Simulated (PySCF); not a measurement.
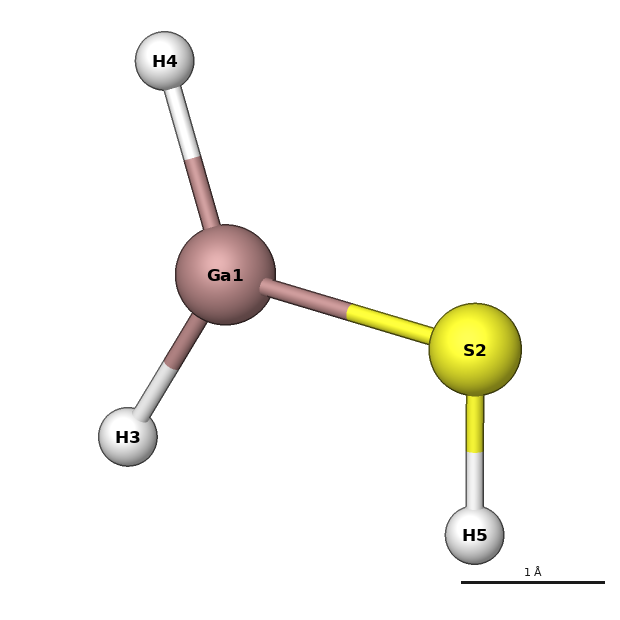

Atoms carry their numbers in the input. The computed structure is the end point of a PBE0-D4/def2-TZVP optimisation. No frequency run is at hand to confirm it as a minimum.

List the bonds and their lengths.

| bond | length (Å) |
| --- | --- |
| Ga1–S2 | 2.199 |
| Ga1–H3 | 1.560 |
| Ga1–H4 | 1.559 |
| S2–H5 | 1.343 |

The PBE0-D4/def2-TZVP run behind this (5 atoms in its input) took 59 s of wall time on 4 threads of Arm Neoverse V2. The host was shared with other jobs, which can slow a run.
